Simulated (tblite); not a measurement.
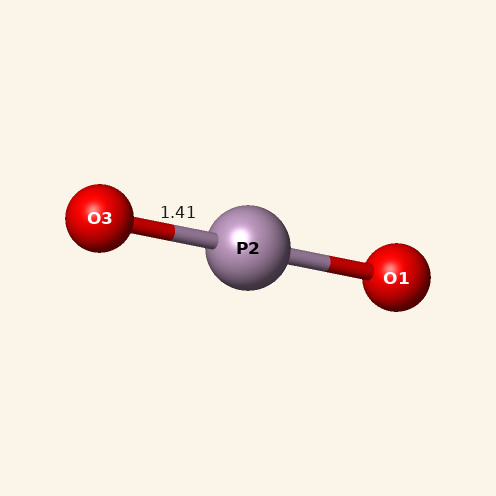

The numbers beside the sticks are distances in Å. Sticks don't show bond order. Charge +1, singlet. Computed geometry: GFN2-xTB optimisation. A GFN2-xTB frequency run at this geometry shows a minimum.

Assign a bond order to each marked bond.

P2–O3 double. This is one Lewis structure.

Write the SMILES.

O=[P+]=O
